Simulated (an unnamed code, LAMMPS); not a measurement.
# How settings change the result for free surface of ionic liquid triethylsulfonium formate with water at 260 K (81 atoms), part 2 of 4

One fixed geometry of free surface of ionic liquid triethylsulfonium formate with water at 260 K (81 atoms) is solved on a ladder of settings. A setting counts as converged where the r.m.s. difference of forces stays under 1 % of the r.m.s. force.

unnamed code; Kohn-Sham DFT, PBE+D4, PAW (set soft_2), plane waves.

The cell: 21 C, 3 S, 50 H and 7 O. The network of contacts between molecules at the start is that of the classical potential that made the cell. Beside vacuum, support functions can miss their usual error bounds without a warning. Only the Γ point is sampled, in a cell whose shortest periodic width is 8 Å.

So far. Step 3 (Plane-wave single point): The r.m.s. force component of 0.83 eV/Å sets the scale for the differences below.

## (4) Support functions medium

The cell is solved in localised support functions. Besides, the program derives a nominal cutoff of 464 eV for this run, against the reference's 420.

This step: Kohn-Sham DFT, PBE+D4, PAW (set soft_2), localised support functions (medium) (unnamed code).

Input file input.yaml:

```yaml
crystal:
  lattice:
    - [8.39065, 0.0, 0.0]
    - [0.0, 8.39065, 0.0]
    - [0.0, 0.0, 21.10407]
  atoms:
    [... the 81 atom lines of step 3 ...]
kpoints:
  mp_grid: { grid: [1, 1, 1] }
hamiltonian:
  xc: pbe
  dispersion: d4
scf:
  occupations: { method: fixed }
  eigensolver: { kind: { support_functions: { accuracy: medium } } }
  mixing: { beta: 0.2 }
  max_iter: 150
output:
  forces: true
  populations: true
  dos:
    method: { smearing: { sigma: 0.15 } }
    de: 0.1
    projected: { site_lists: { C: [C], H: [H], O: [O], S: [S] } }
  eigenvalues: true
```

On the command line:

```sh
> dft run input.yaml --threads 4 --pin off --max-ram 8192MiB --backend cpu --events-out ev --progress --plain --runs-dir out
```

What it wrote:

```text
Warning: scf.eigensolver.kind.support_functions: disabling space-group detection — the functions' gradient is summed over unrotated k-points, so no spatial operation reduces the k-mesh or symmetrises the density; time reversal is kept, so that k and −k are solved as one point where they differ and the mesh holds both, and exact exchange and, on two spinor components, a DFT+U term hold to it where the run has them: [...]
Warning: basis.ecutwfc = 464 eV, auto-derived: no grid that the accuracy of the support functions lays serves the files at the lower one that their records recommend; a deck with other species or settings can derive another value
settings of this run that can trade accuracy for cost: scf.eigensolver.kind.support_functions [...]
[...]
Crystal: 81 atoms, lattice volume = 1485.790 Å³
Basis set: ecut = 464 eV, 33763 PW (Γ), exchange–correlation on 120×120×300 points (8 copies of the dense FFT grid, shifted against one another)
Bands: 117, of which v1, the nominal top of the filled ones, is band 97 counted from 1 (96 counted from 0)
Symmetry: 1 space group operations
k-points: 1
[...]
SCF iter   1: F=—  HF=-12777.953169 eV  |F-HF|=—  |Δ(HF+E_count)|=         —  Δρ=8.59e-2  dr2=1.33e2  ethr=1.00e-1
[...]
SCF iter  17: F=—  HF=-12747.069882 eV  |F-HF|=—  |Δ(HF+E_count)|=   1.09e-4  Δρ=1.39e-5  dr2=2.61e-6  ethr=6.52e-9  κ⁻¹=1.1e-5(r=7)
SCF iter  18: F=-12747.069921 eV  HF=-12747.069921 eV  |F-HF|=1.51e-7  |Δ(HF+E_count)|=   3.82e-5  Δρ=8.00e-6  dr2=8.03e-7  ethr=1.35e-9
SCF 1 converged in 18 iterations: F = -12747.070627 eV  dr2 = 8.03e-7
[...]
output.dos: on the support functions the solved levels are converged up to 4.312 eV from the Fermi level, so that the curves end at 3.496 eV, below the run's highest bands: a larger scf.n_extra_bands or scf.max_iter (beside forces or a stress its default or more) can extend them
SCF converged after 18 iterations
Stability not checked: this state was not tested for a lower state beside it, because the mixer in use, unlike msr1, does not test its closes by its own steps (another_mixer; see scf.mixing.algorithm and scf.lower_state_search)
Free energy (F): -12747.070627 eV
[...]
Internal energy: -12747.070627 eV  (E = F + TS)
E sigma→0 (E₀):  -12747.070627 eV
Fermi energy:    -1.470284 eV
[...]
Σ components = -12747.070627   (vs F -12747.070627, Δ=0.00e0)
--- Forces (eV/Å), atoms counted from 1 ---
  atom   1  C      1.99484286    -0.01065703     1.64277369
  atom   2  C     -1.82438997     0.40299893    -0.56051448
  atom   3  S      1.02787190     0.16062228    -0.67131937
  atom   4  C     -0.80812606     1.59991470    -0.57008207
[...]
atom  81  H     -0.21715404    -0.49682053     0.71275184
  max |Σ_I F_I| component: 1.04e-3 eV/Å
--- Band table (eV) ---
[...]
--- Löwdin populations: 81 sites ---
  site symbol       q [e]
     0      C      4.4587
     1      C      4.3181
     2      S      5.2105
[...]
80      H      0.6191
  spilling = 0.014729 (of n_electrons = 194.000000)
[...]
```

Elapsed: 1.9 min, on 4 threads of Arm Neoverse V2, shared host; peak memory 3.1 GiB.

The program notes that the band table was not solved further than the SCF left it and it switched symmetry off.

Keys that differ from the reference: support_functions.accuracy = "medium", scf.max_iter = 150 and scf.mixing.beta = 0.2.

Forces differ from the reference by 6.1 meV/Å r.m.s., 0.73 % of their size, within a tolerance of 1 %; the energy by -3.7 meV/atom. It took 1.9 min and 18 cycles; the reference's time can't be set against it, since the two runs asked for unlike analyses.

## (5) Functional PBEsol+D4

PBEsol restores the gradient expansion of exchange for slowly varying densities and usually gives shorter bonds in solids than PBE. Besides, the parameters of the dispersion term change with the functional.

This step: Kohn-Sham DFT, PBEsol+D4, PAW (set soft_2), plane waves (unnamed code).

input.yaml, the sections that differ from step 4:

```yaml
hamiltonian:
  xc: pbesol
  dispersion: d4
scf:
  occupations: { method: fixed }
output:
  forces: true
  populations: intrinsic
  dos:
    method: { smearing: { sigma: 0.08 } }
    de: 0.1
    projected: { site_lists: { C: [C], H: [H], O: [O], S: [S] } }
  eigenvalues: true
# crystal, kpoints: as in step 4
```

What it wrote:

```text
[...]
Crystal: 81 atoms, lattice volume = 1485.790 Å³
Basis set: ecut = 420 eV, 28931 PW (Γ), exchange–correlation on 120×120×288 points (8 copies of the dense FFT grid, shifted against one another)
Bands: 178, of which v1, the nominal top of the filled ones, is band 97 counted from 1 (96 counted from 0)
Symmetry: 1 space group operations
[...]
k-points: 1
[...]
SCF iter   1: F=—  HF=-12546.742466 eV  |F-HF|=—  |Δ(HF+E_count)|=         —  Δρ=4.78e-3  dr2=1.09e0  ethr=1.77e-3  ⟨swp⟩=5.0  Hψ=657  notcnv=0  defer=76
[...]
SCF iter   9: F=—  HF=-12546.354544 eV  |F-HF|=—  |Δ(HF+E_count)|=   3.03e-6  Δρ=6.02e-6  dr2=3.79e-7  ethr=1.96e-9  ⟨swp⟩=2.0  Hψ=202  notcnv=0  defer=73
SCF iter  10: F=-12546.354545 eV  HF=-12546.354545 eV  |F-HF|=4.02e-8  |Δ(HF+E_count)|=   4.06e-7  Δρ=1.71e-6  dr2=3.72e-8  ethr=5.15e-11  ⟨swp⟩=20.0  Hψ=1459  notcnv=0
SCF 1 converged in 10 iterations: F = -12546.354545 eV  dr2 = 3.72e-8
[...]
SCF converged after 10 iterations
Free energy (F): -12546.354545 eV
[...]
Internal energy: -12546.354545 eV  (E = F + TS)
E sigma→0 (E₀):  -12546.354545 eV
Fermi energy:    -1.505261 eV
[...]
Σ components = -12546.354545   (vs F -12546.354545, Δ=0.00e0)
--- Forces (eV/Å), atoms counted from 1 ---
  atom   1  C      1.70023570    -0.09042982     1.56138676
  atom   2  C     -1.72583024     0.26506203    -0.21200170
  atom   3  S      1.09482081     0.08467112    -0.92690919
  atom   4  C     -0.73186896     1.92293935    -0.33147495
[...]
atom  81  H     -0.20651468    -0.37068409     0.52532462
  max |Σ_I F_I| component: 1.17e-4 eV/Å
--- Band table (eV) ---
[...]
--- intrinsic populations: 81 sites ---
  site symbol       q [e]
     0      C      4.5537
     1      C      4.3938
     2      S      5.2564
[...]
80      H      0.6280
  spilling = 0.000000 (of n_electrons = 194.000000)
```

Wall time 9.7 s (4 threads); peak memory 1.2 GiB; 37 s of CPU time.

Forces differ from the reference by 123 meV/Å r.m.s., 15 % of their size; the gap by +0.028 eV.

## (6) Isolated slab (cell lengthened by the program)

Periodic images along the normal couple through the vacuum; this run cuts them off.

This step: Kohn-Sham DFT, PBE+D4, PAW (set soft_2), plane waves (unnamed code).

Input file input.yaml:

```yaml
crystal:
  lattice:
    - [8.39065, 0.0, 0.0]
    - [0.0, 8.39065, 0.0]
    - [0.0, 0.0, 21.10407]
  atoms:
    [... the 81 atom lines of step 3 ...]
  periodic: [true, true, false]
kpoints:
  mp_grid: { grid: [1, 1, 1] }
hamiltonian:
  xc: pbe
  dispersion: d4
scf:
  occupations: { method: fixed }
output:
  forces: true
  populations: true
  dos:
    method: { smearing: { sigma: 0.1 } }
    de: 0.1
    projected: { site_lists: { C: [C], H: [H], O: [O], S: [S] } }
  eigenvalues: true
  write_density: true
  write_potential: true
  volumetric_format: npy
```

What it wrote:

```text
Warning: crystal.periodic: the lattice vector that does not repeat stood 0.000° off the slab's normal, 21.104 Å along it as the deck builds it. The run solves the slab on a vector along the normal, 49.743 Å long, with every atom where it was (on the deck's vector they left 8.13 Å outside them, and the widest stretch free of ions among them is 0.86 Å). [...]
crystal.periodic: the lattice vector that does not repeat stood 0.000° off the slab's normal, 21.104 Å along it as the deck builds it. The run solves the slab on a vector along the normal, 49.743 Å long, with every atom where it was (on the deck's vector they left 8.13 Å outside them, [...]
[...]
Crystal: 81 atoms, lattice volume = 3502.073 Å³
Basis set: ecut = 420 eV, 68387 PW (Γ), exchange–correlation on 120×120×720 points (8 copies of the dense FFT grid, shifted against one another)
Bands: 178, of which v1, the nominal top of the filled ones, is band 97 counted from 1 (96 counted from 0)
Symmetry: 1 space group operations
[...]
k-points: 1
[...]
SCF iter   1: F=—  HF=-12747.262147 eV  |F-HF|=—  |Δ(HF+E_count)|=         —  Δρ=3.45e-3  dr2=1.34e0  ethr=1.77e-3  ⟨swp⟩=6.0  Hψ=736  notcnv=0  defer=76
[...]
SCF iter   9: F=—  HF=-12746.752745 eV  |F-HF|=—  |Δ(HF+E_count)|=   1.55e-6  Δρ=4.87e-6  dr2=4.83e-7  ethr=2.52e-9  ⟨swp⟩=2.0  Hψ=194  notcnv=0  defer=77
SCF iter  10: F=-12746.752746 eV  HF=-12746.752746 eV  |F-HF|=8.44e-8  |Δ(HF+E_count)|=   4.65e-7  Δρ=1.87e-6  dr2=6.54e-8  ethr=5.15e-11  ⟨swp⟩=89.0  Hψ=2792  notcnv=0
SCF 1 converged in 10 iterations: F = -12746.752746 eV  dr2 = 6.54e-8
[...]
SCF converged after 10 iterations
Free energy (F): -12746.752746 eV
[...]
Internal energy: -12746.752746 eV  (E = F + TS)
E sigma→0 (E₀):  -12746.752746 eV
Fermi energy:    -3.595773 eV
[...]
Σ components = -12746.752746   (vs F -12746.752746, Δ=0.00e0)
--- Forces (eV/Å), atoms counted from 1 ---
  atom   1  C      1.98470591    -0.01181858     1.64081316
  atom   2  C     -1.82521897     0.39133832    -0.54767937
  atom   3  S      1.03096516     0.16367389    -0.65354980
  atom   4  C     -0.80256192     1.61100127    -0.56720766
[...]
atom  81  H     -0.21268663    -0.50308785     0.73773518
  max |Σ_I F_I| component: 1.56e-4 eV/Å
--- Band table (eV) ---
[...]
° read free of the cell's end (the report's vacuum.weakly_bound_levels)
  °? not known for the slab's own: over its row's bound_up_to_ev there, or no deeper under its free states than its continued_xc_part_ev in size
--- Löwdin populations: 81 sites ---
  site symbol       q [e]
     0      C      4.4589
     1      C      4.3182
     2      S      5.2066
[...]
80      H      0.6197
  spilling = 0.014720 (of n_electrons = 194.000000)
```

It took 37 s on 4 threads; peak memory 2.6 GiB; 2.3 min of CPU time.

The program notes that it set the height of the cell itself.

Forces differ from the reference by 12 meV/Å r.m.s., 1.4 % of their size; the energy by +0.23 meV/atom and the gap by -0.30 eV. It took 37 s and 10 cycles; the reference's time can't be set against it, since the two runs asked for unlike analyses.

The run gave:

* free energy: -12746.7527 eV
* free energy per atom: -157.3673 eV/atom
* SCF cycles: 10
* r.m.s. force component: 0.8292 eV/Å
* longest force: 3.021 eV/Å
* Fermi energy: -3.596 eV
* gap (highest filled to lowest empty level): 1.812 eV
* potential 4.5 Å over the upper face: 4.15 eV
* potential 4.5 Å under the lower face: 3.041 eV
* spilling of the projection: 0.01472

Length of the force by element and coordination:

| element | coordination | atoms | mean length of the force (eV/Å) | spread | least | most |
| --- | --- | --- | --- | --- | --- | --- |
| C | all | 21 | 1.84 | 0.574 | 0.732 | 2.93 |
| C | 3 | 3 | 2.04 | 0.748 | 1.10 | 2.93 |
| C | 4 | 18 | 1.80 | 0.532 | 0.732 | 2.91 |
| H | all | 50 | 0.982 | 0.481 | 0.270 | 2.08 |
| O | all | 7 | 1.33 | 0.400 | 0.986 | 2.17 |
| O | 1 | 6 | 1.36 | 0.420 | 0.986 | 2.17 |
| O | 2 | 1 | 1.09 | 0 | 1.09 | 1.09 |
| S | all | 3 | 2.19 | 0.736 | 1.23 | 3.02 |

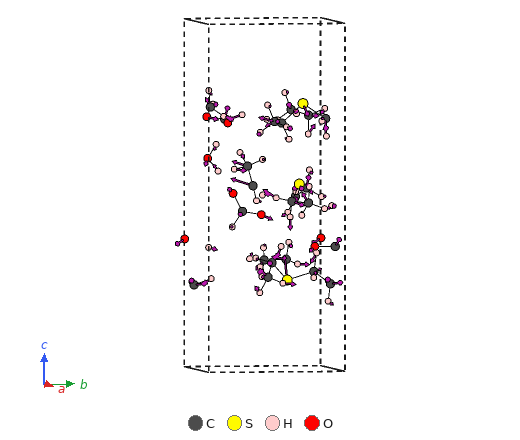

Forces as arrows; the longest in the cell is 3.02 eV/Å. Bonds to atoms that aren't drawn are left out. Some periodic images of atoms are drawn too.

Löwdin charges by element and coordination (they lack the spilled electrons, 0.035 e an atom on average):

| element | coordination | atoms | mean charge (e) | spread | least | most |
| --- | --- | --- | --- | --- | --- | --- |
| C | all | 21 | -0.275 | 0.293 | -0.461 | 0.461 |
| C | 3 | 3 | 0.427 | 0.0302 | 0.388 | 0.461 |
| C | 4 | 18 | -0.393 | 0.0634 | -0.461 | -0.298 |
| H | all | 50 | 0.207 | 0.0569 | -0.0108 | 0.380 |
| O | all | 7 | -0.577 | 0.0966 | -0.803 | -0.491 |
| O | 1 | 6 | -0.539 | 0.03 | -0.572 | -0.491 |
| O | 2 | 1 | -0.803 | 0 | -0.803 | -0.803 |
| S | all | 3 | 0.772 | 0.0173 | 0.751 | 0.793 |

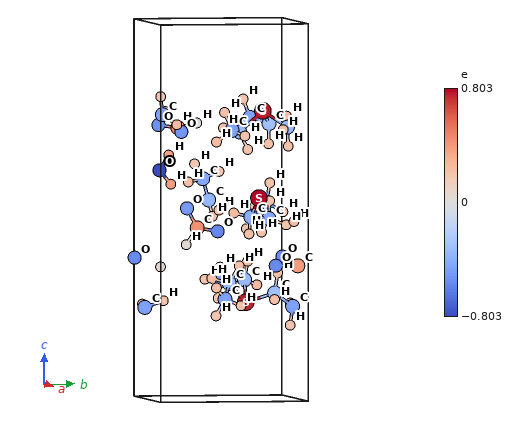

Atoms coloured by Löwdin charge. Bonds to atoms that aren't drawn are left out. Some periodic images of atoms are drawn too.

States in the cell by windows of 1 eV, zero at the Fermi level; the larger projections on atomic orbitals stand beside the total:

| from (eV) | to (eV) | total | C p | H s | O p | S p |
| --- | --- | --- | --- | --- | --- | --- |
| -10 | -9 | 0.0 | 0.0 | 0.0 | 0.0 | 0.0 |
| -9 | -8 | 14.1 | 7.0 | 3.0 | 0.8 | 1.4 |
| -8 | -7 | 19.1 | 11.1 | 4.3 | 0.8 | 1.6 |
| -7 | -6 | 11.0 | 6.1 | 2.9 | 1.1 | 0.4 |
| -6 | -5 | 29.6 | 16.2 | 6.6 | 3.4 | 1.8 |
| -5 | -4 | 31.5 | 14.1 | 7.4 | 6.0 | 2.6 |
| -4 | -3 | 10.7 | 4.7 | 3.2 | 1.5 | 1.0 |
| -3 | -2 | 1.4 | 0.0 | 0.0 | 1.2 | 0.0 |
| -2 | -1 | 3.0 | 0.0 | 0.0 | 2.8 | 0.0 |
| -1 | 0 | 16.6 | 0.2 | 1.1 | 14.9 | 0.0 |
| 0 | 1 | 1.1 | 0.0 | 0.2 | 0.9 | 0.0 |
| 1 | 2 | 3.9 | 1.1 | 0.2 | 0.0 | 1.4 |
| 2 | 3 | 7.3 | 1.5 | 0.7 | 0.0 | 1.9 |
| 3 | 4 | 11.6 | 1.4 | 2.0 | 0.1 | 1.0 |
| 4 | 5 | 23.9 | 3.7 | 4.2 | 1.0 | 0.4 |

With fixed occupations the program's Fermi level is the highest filled level; weight inside the gap is the broadening of levels at its edges.

Between -21 and -10 eV lie 56 more states.

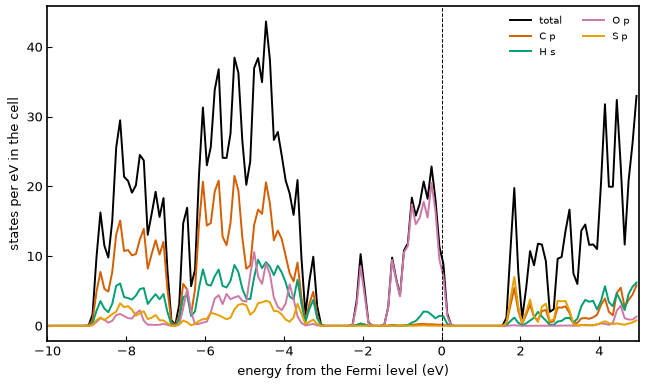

Total and projected density of states, with the broadening of the input.

The levels nearest the highest filled one (over half full), pooled over k-points and spins:

| level less the highest filled one (eV) | occupation |
| --- | --- |
| -0.523 | 2 |
| -0.468 | 2 |
| -0.337 | 2 |
| -0.231 | 2 |
| -0.184 | 2 |
| 0 | 2 |
| 1.81 | 0 |
| 1.86 | 0 |
| 2.23 | 0 |
| 2.44 | 0 |
| 2.60 | 0 |
| 2.98 | 0 |

Planar average of the electrostatic potential energy along the normal, with the Fermi level as zero, after a running mean with a triangular window 4 Å wide at its base:

| height (Å) | potential energy (eV) |
| --- | --- |
| 0.0 | 3.04 |
| 1.9 | 3.04 |
| 4.0 | 2.20 |
| 5.9 | -0.83 |
| 7.9 | 1.22 |
| 9.9 | 0.77 |
| 11.9 | 1.09 |
| 14.0 | 2.09 |
| 15.9 | -1.15 |
| 17.8 | 3.22 |
| 19.9 | 4.15 |
| 21.8 | 4.15 |
| 23.8 | 4.15 |
| 25.8 | 4.15 |
| 27.8 | 4.15 |
| 29.7 | 4.15 |
| 31.8 | 4.15 |
| 33.7 | 4.14 |
| 35.6 | 3.62 |
| 37.7 | 3.05 |
| 39.7 | 3.04 |
| 41.7 | 3.04 |
| 43.7 | 3.04 |
| 45.6 | 3.04 |
| 47.7 | 3.04 |
| 49.6 | 3.04 |

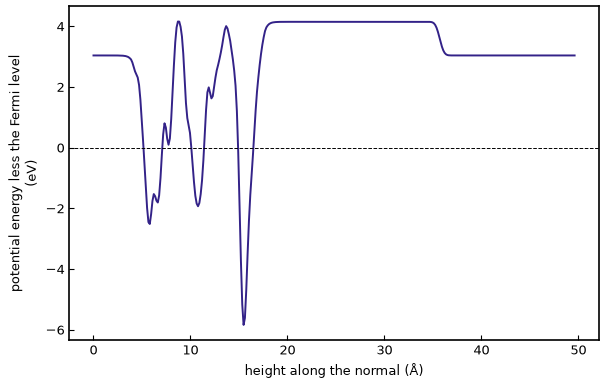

Planar average of the electrostatic potential energy; the dashed line is the Fermi level.

## (7) Functional LDA (no dispersion)

LDA has no gradient correction and tends to overbind. Besides, the dispersion term is dropped.

This step: Kohn-Sham DFT, LDA, PAW (set soft_2), plane waves (unnamed code).

input.yaml: that of step 6 with these lines changed.

```diff
@@ -7,3 +7,2 @@
     [... the 81 atom lines of step 3 ...]
-  periodic: [true, true, false]
 kpoints:
@@ -11,4 +10,3 @@
 hamiltonian:
-  xc: pbe
-  dispersion: d4
+  xc: lda
 scf:
@@ -23,4 +21 @@
   eigenvalues: true
-  write_density: true
-  write_potential: true
-  volumetric_format: npy
```

What it wrote:

```text
[...]
Crystal: 81 atoms, lattice volume = 1485.790 Å³
Basis set: ecut = 420 eV, 28931 PW (Γ)
Bands: 178, of which v1, the nominal top of the filled ones, is band 97 counted from 1 (96 counted from 0)
Symmetry: 1 space group operations
[...]
k-points: 1
[...]
SCF iter   1: F=—  HF=-12376.676122 eV  |F-HF|=—  |Δ(HF+E_count)|=         —  Δρ=7.12e-3  dr2=1.21e0  ethr=1.77e-3  ⟨swp⟩=5.0  Hψ=654  notcnv=0  defer=77
[...]
SCF iter   9: F=—  HF=-12376.202159 eV  |F-HF|=—  |Δ(HF+E_count)|=   1.36e-6  Δρ=5.64e-6  dr2=3.50e-7  ethr=1.71e-9  ⟨swp⟩=2.0  Hψ=197  notcnv=0  defer=77
SCF iter  10: F=-12376.202159 eV  HF=-12376.202159 eV  |F-HF|=1.24e-8  |Δ(HF+E_count)|=   1.60e-7  Δρ=1.62e-6  dr2=3.46e-8  ethr=5.15e-11  ⟨swp⟩=20.0  Hψ=1468  notcnv=0
SCF 1 converged in 10 iterations: F = -12376.202159 eV  dr2 = 3.46e-8
[...]
SCF converged after 10 iterations
Free energy (F): -12376.202159 eV
[...]
Internal energy: -12376.202159 eV  (E = F + TS)
E sigma→0 (E₀):  -12376.202159 eV
Fermi energy:    -1.780642 eV
[...]
Σ components = -12376.202159   (vs F -12376.202159, Δ=0.00e0)
--- Forces (eV/Å), atoms counted from 1 ---
  atom   1  C      1.36733485    -0.21568771     1.41964247
  atom   2  C     -1.56357269     0.23239949     0.05018647
  atom   3  S      1.13317716    -0.01687413    -1.21029940
  atom   4  C     -0.69078092     2.19121293    -0.18481894
[...]
atom  81  H     -0.22083891    -0.31174247     0.37462571
  max |Σ_I F_I| component: 2.06e-4 eV/Å
--- Band table (eV) ---
[...]
--- Löwdin populations: 81 sites ---
  site symbol       q [e]
     0      C      4.4948
     1      C      4.3385
     2      S      5.2096
[...]
80      H      0.6200
  spilling = 0.013572 (of n_electrons = 194.000000)
```

Elapsed: 8.5 s, on 4 threads; peak memory 1.1 GiB.

Keys that differ from the reference: hamiltonian.dispersion removed and hamiltonian.xc = "lda".

Forces differ from the reference by 245 meV/Å r.m.s., 30 % of their size; the gap by +0.061 eV.

## (8) Dispersion D3(BJ)

One dispersion term is swapped for another; the reference holds D4. Such a term doesn't depend on the density, so the levels stay.

This step: Kohn-Sham DFT, PBE+D3(BJ), PAW (set soft_2), plane waves (unnamed code).

input.yaml, the sections that differ from step 7:

```yaml
hamiltonian:
  xc: pbe
  dispersion: d3bj
output:
  forces: true
  populations: intrinsic
  dos:
    method: { smearing: { sigma: 0.15 } }
    de: 0.1
    projected: { site_lists: { C: [C], H: [H], O: [O], S: [S] } }
  eigenvalues: true
# crystal, kpoints, scf: as in step 7
```

What it wrote:

```text
[...]
Crystal: 81 atoms, lattice volume = 1485.790 Å³
Basis set: ecut = 420 eV, 28931 PW (Γ), exchange–correlation on 120×120×288 points (8 copies of the dense FFT grid, shifted against one another)
Bands: 178, of which v1, the nominal top of the filled ones, is band 97 counted from 1 (96 counted from 0)
Symmetry: 1 space group operations
[...]
k-points: 1
[...]
SCF iter   1: F=—  HF=-12747.524129 eV  |F-HF|=—  |Δ(HF+E_count)|=         —  Δρ=5.29e-3  dr2=1.29e0  ethr=1.77e-3  ⟨swp⟩=5.0  Hψ=657  notcnv=0  defer=76
[...]
SCF iter   9: F=—  HF=-12747.040822 eV  |F-HF|=—  |Δ(HF+E_count)|=   1.59e-6  Δρ=6.25e-6  dr2=3.45e-7  ethr=2.01e-9  ⟨swp⟩=2.0  Hψ=202  notcnv=0  defer=73
SCF iter  10: F=-12747.040823 eV  HF=-12747.040823 eV  |F-HF|=2.42e-8  |Δ(HF+E_count)|=   3.01e-7  Δρ=1.93e-6  dr2=3.36e-8  ethr=5.15e-11  ⟨swp⟩=20.0  Hψ=1419  notcnv=0
SCF 1 converged in 10 iterations: F = -12747.040823 eV  dr2 = 3.36e-8
[...]
SCF converged after 10 iterations
Free energy (F): -12747.040823 eV
[...]
Internal energy: -12747.040823 eV  (E = F + TS)
E sigma→0 (E₀):  -12747.040823 eV
Fermi energy:    -1.469798 eV
[...]
Σ components = -12747.040823   (vs F -12747.040823, Δ=0.00e0)
--- Forces (eV/Å), atoms counted from 1 ---
  atom   1  C      1.99071892    -0.01109900     1.64321803
  atom   2  C     -1.81940698     0.40160656    -0.55117731
  atom   3  S      1.02956402     0.16098214    -0.66713182
  atom   4  C     -0.80902644     1.60981874    -0.56656388
[...]
atom  81  H     -0.21389937    -0.48107913     0.69437678
  max |Σ_I F_I| component: 8.39e-5 eV/Å
--- Band table (eV) ---
[...]
--- intrinsic populations: 81 sites ---
  site symbol       q [e]
     0      C      4.5388
     1      C      4.3860
     2      S      5.2550
[...]
80      H      0.6273
  spilling = -0.000000 (of n_electrons = 194.000000)
```

It took 9 s on 4 threads; peak memory 1.2 GiB; 34 s of CPU time.

Forces differ from the reference by 2.6 meV/Å r.m.s., 0.32 % of their size.

[end of part 2 of 4]

[Logs are printed without paths, hosts, clocks, repeated set-up lines and the standing remarks that a program may print on its own settings, such as how far it seeks lower states.]

[Hosts, paths, dates, database ids (printed as entryN), source tags and the programs' standing remarks are cut or masked in the printed files.]
